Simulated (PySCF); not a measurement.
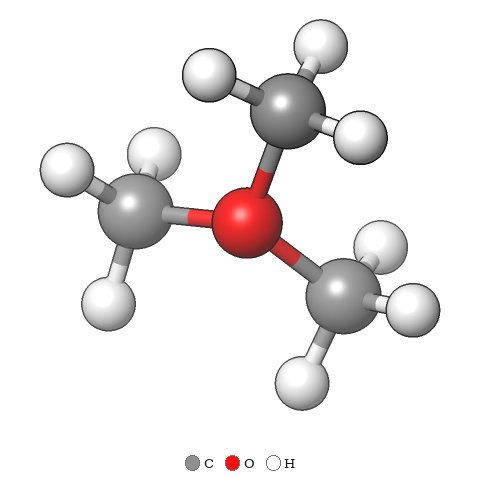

Structure of C₃H₉O⁺, SMILES C[O+](C)C.

Vertical TDDFT excitations, CAM-B3LYP/def2-SVPD with PySCF, at a PBE0-D3(BJ)/def2-SVP geometry (no frequency check), gas phase.

### Where does it absorb, and how strongly?

The lowest singlet lies at 8.91 eV (139 nm, f = 0.010); the brightest of the first 6 is S2 at 10.31 eV (120 nm), f = 0.087, mainly HOMO → LUMO+1 (87 %). No singlet lies below 3.1 eV (beyond 400 nm), so at this level no vertical transition falls in the visible.


```csv
state,E (eV),λ (nm),f,main character
S1,8.91,139,0.010,HOMO → LUMO (89 %)
S2,10.31,120,0.087,HOMO → LUMO+1 (87 %)
S3,10.52,118,0.000,HOMO−1 → LUMO (85 %)
S4/S5,10.83,114,0.022,HOMO → LUMO+5/LUMO+6
S6,11.25,110,0.009,HOMO−2 → LUMO (38 %)
```

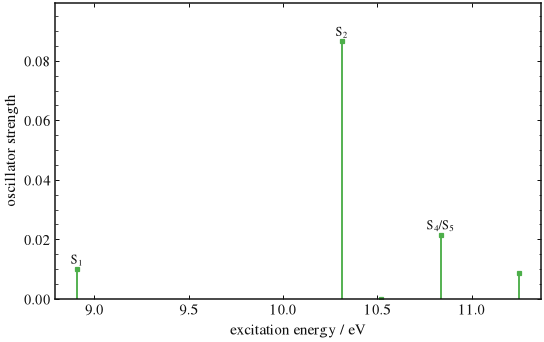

Only the first 6 singlet excitations are included. States within 0.01 eV of each other are merged, with their strengths summed. The highest state may be half of a pair whose partner wasn't computed.

Note: core orbitals are frozen in the response.

Time and hardware: the TDDFT CAM-B3LYP/def2-SVPD run behind this (13 atoms in its input) took 45 s on one thread of AMD EPYC, with a peak memory of 0.68 GiB. The host was shared, so the time is rough.
